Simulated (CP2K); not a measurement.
# BNH4 (SMILES BN): GFN2-xTB

Aim: the energy change on altering one bond length of BNH4 at GFN2-xTB, from 2 runs. 

The calculation is run with CP2K 2026.2.

4 further runs of the same task are left out: 2 that didn't finish, 2 set aside as unsound or not needed.

**1. The structure to begin with**

BNH4: 6 atoms, total charge 0, spin state singlet. SMILES: `BN`. Geometry: relaxed at PBE0-D4/def2-TZVP.

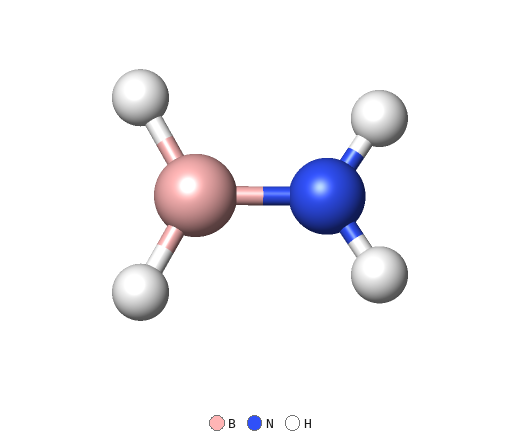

The structure, seen from a chosen angle (boron pink, nitrogen blue, hydrogen white).

**2. A single-point energy at GFN2-xTB**

molecule.pdb reads:

```
HETATM    1 B    MOL A   1      -0.128  -0.680  -0.026  1.00  0.00           B
HETATM    2 N    MOL A   1       0.146   0.677   0.011  1.00  0.00           N
HETATM    3 H    MOL A   1       0.226  -1.368   0.888  1.00  0.00           H
HETATM    4 H    MOL A   1      -0.712  -1.129  -0.969  1.00  0.00           H
HETATM    5 H    MOL A   1      -0.122   1.314  -0.721  1.00  0.00           H
HETATM    6 H    MOL A   1       0.632   1.121   0.771  1.00  0.00           H
END
```

job.inp reads:

```
&GLOBAL
 PROJECT job
 RUN_TYPE ENERGY
 PRINT_LEVEL MEDIUM
&END GLOBAL

&FORCE_EVAL
 METHOD QUICKSTEP
 &DFT
  &QS
   METHOD XTB
   EPS_DEFAULT 1.0E-10
   &XTB
    GFN_TYPE TBLITE
    &TBLITE
     METHOD GFN2
    &END TBLITE
    CHECK_ATOMIC_CHARGES F
   &END XTB
  &END QS
  &POISSON
   PERIODIC NONE
   POISSON_SOLVER ANALYTIC
  &END POISSON
  &SCF
   SCF_GUESS ATOMIC
   EPS_SCF 1.0E-06
   MAX_SCF 150
   ADDED_MOS 8
   &DIAGONALIZATION
    ALGORITHM STANDARD
   &END DIAGONALIZATION
   &MIXING
    METHOD DIRECT_P_MIXING
    ALPHA 0.4
   &END MIXING
   &SMEAR ON
    METHOD FERMI_DIRAC
    ELECTRONIC_TEMPERATURE [K] 300
   &END SMEAR
  &END SCF
  &PRINT
   &MOMENTS
    PERIODIC F
    REFERENCE COM
    MAX_MOMENT 1
   &END MOMENTS
   &MO ON
    ENERGIES T
    OCCUPATION_NUMBERS T
    NDIGITS 6
    &EACH
     QS_SCF 0
    &END EACH
    ADD_LAST NUMERIC
   &END MO
   &HIRSHFELD OFF
   &END HIRSHFELD
  &END PRINT
 &END DFT
 &SUBSYS
  &CELL
   ABC 11.3 12.7 11.9
   PERIODIC NONE
  &END CELL
  &TOPOLOGY
   COORD_FILE_NAME molecule.pdb
   COORD_FILE_FORMAT PDB
   CONN_FILE_FORMAT OFF
   &CENTER_COORDINATES
   &END CENTER_COORDINATES
  &END TOPOLOGY
 &END SUBSYS
&END FORCE_EVAL
```

Launch:

```bash
$ OMP_NUM_THREADS=1 cp2k.psmp -i job.inp -o job.out
```

Log:

```text
CP2K| version string:                                       CP2K version 2026.2
[...]
 GLOBAL| Method name                                                        CP2K
[...]
 GLOBAL| Run type                                                         ENERGY
[...]
                             - Atoms:                                          6
[...]
                             - Spherical basis functions:                     12
[...]
 Number of electrons:                                                         12
[...]
  *** SCF run converged in    13 steps ***
[...]
  Fermi energy:                                                -0.21276539087050
[...]
 TB_DIPOLE| Moment [Debye]          0.30469868       1.50960539       0.03860613
 TB_DIPOLE| Derivative [a.u.]       0.00000000       0.00000000       0.00000000
[...]
 ENERGY| Total FORCE_EVAL ( QS ) energy [hartree]             -6.213506892861335
[...]
```

Wall time 0.26 s (1 thread of Arm Neoverse V1, shared host).

**3. The distorted shape, same level**

molecule.pdb reads:

```
HETATM    1 B    MOL A   1      -0.169  -0.883  -0.031  1.00  0.00           B
HETATM    2 N    MOL A   1       0.146   0.677   0.011  1.00  0.00           N
HETATM    3 H    MOL A   1       0.185  -1.572   0.882  1.00  0.00           H
HETATM    4 H    MOL A   1      -0.753  -1.332  -0.975  1.00  0.00           H
HETATM    5 H    MOL A   1      -0.122   1.314  -0.721  1.00  0.00           H
HETATM    6 H    MOL A   1       0.632   1.121   0.771  1.00  0.00           H
END
```

gas.inp reads:

```
&GLOBAL
  PROJECT gas
  RUN_TYPE ENERGY
  PRINT_LEVEL MEDIUM
&END GLOBAL

&FORCE_EVAL
  METHOD QS
  &DFT
    CHARGE 0
    MULTIPLICITY 1
    # Quickstep
    &QS
      METHOD XTB
      EPS_DEFAULT 1.0E-10
      &XTB
        GFN_TYPE TBLITE
        &TBLITE
          METHOD GFN2
        &END TBLITE
        CHECK_ATOMIC_CHARGES F
      &END XTB
    &END QS
    &POISSON
      PERIODIC NONE
      POISSON_SOLVER ANALYTIC
    &END POISSON
    # self-consistent field
    &SCF
      SCF_GUESS ATOMIC
      EPS_SCF 1.0E-06
      MAX_SCF 150
      ADDED_MOS 8
      &DIAGONALIZATION
        ALGORITHM STANDARD
      &END DIAGONALIZATION
      &MIXING
        METHOD DIRECT_P_MIXING
        ALPHA 0.4
      &END MIXING
      &SMEAR ON
        METHOD FERMI_DIRAC
        ELECTRONIC_TEMPERATURE [K] 300
      &END SMEAR
    &END SCF
    # extra output
    &PRINT
      &MOMENTS
        PERIODIC F
        REFERENCE COM
        MAX_MOMENT 1
      &END MOMENTS
      &MO ON
        ENERGIES T
        OCCUPATION_NUMBERS T
        NDIGITS 6
        &EACH
          QS_SCF 0
        &END EACH
        ADD_LAST NUMERIC
      &END MO
      &HIRSHFELD OFF
      &END HIRSHFELD
    &END PRINT
  &END DFT
  &SUBSYS
    # vacuum box
    &CELL
      ABC [angstrom] 11.4 12.9 11.9
      PERIODIC NONE
    &END CELL
    &TOPOLOGY
      COORD_FILE_NAME molecule.pdb
      COORD_FILE_FORMAT PDB
      CONN_FILE_FORMAT OFF
      &CENTER_COORDINATES
      &END CENTER_COORDINATES
    &END TOPOLOGY
  &END SUBSYS
&END FORCE_EVAL
```

Launch:

```bash
$ OMP_NUM_THREADS=1 cp2k.psmp -i gas.inp -o gas.out
```

Log:

```text
CP2K| version string:                                       CP2K version 2026.2
[...]
 GLOBAL| Method name                                                        CP2K
[...]
 GLOBAL| Run type                                                         ENERGY
[...]
                             - Atoms:                                          6
[...]
                             - Spherical basis functions:                     12
[...]
 Number of electrons:                                                         12
[...]
  *** SCF run converged in    16 steps ***
[...]
  Fermi energy:                                                -0.25460183041347
[...]
 TB_DIPOLE| Moment [Debye]          0.19008335       0.93957336       0.02554138
 TB_DIPOLE| Derivative [a.u.]       0.00000000       0.00000000       0.00000000
[...]
 ENERGY| Total FORCE_EVAL ( QS ) energy [hartree]             -6.188333246945430
[...]
```

Run time: 0.26 s. Hardware: 1 thread of Arm Neoverse V1, shared host.

**4. Outcome**

At GFN2-xTB:

| quantity | value |
| --- | --- |
| first shape: total energy | -6.21351 Eh |
| first shape: dipole moment (from atomic charges alone) | 1.54 D |
| first shape: HOMO energy | -10.88 eV |
| first shape: LUMO energy | -4.88 eV |
| first shape: HOMO–LUMO gap | 6.00 eV |
| distorted shape: total energy | -6.18833 Eh |
| distorted shape: dipole moment (from atomic charges alone) | 0.96 D |
| distorted shape: HOMO energy | -10.63 eV |
| distorted shape: LUMO energy | -6.01 eV |
| distorted shape: HOMO–LUMO gap | 4.61 eV |
| energy change with the B1–N2 bond stretched from 1.385 to 1.592 Å | 0.685 eV |

What this shows: With the B1–N2 bond stretched from 1.385 to 1.592 Å the energy rises by 0.69 eV (66.1 kJ/mol). The first shape isn't relaxed at this level, so the change isn't measured from a minimum. The dipole (first shape) comes from point charges on the atoms alone, without atomic dipoles, so it is partial. The dipole (distorted shape) comes from point charges on the atoms alone, without atomic dipoles, so it is partial.
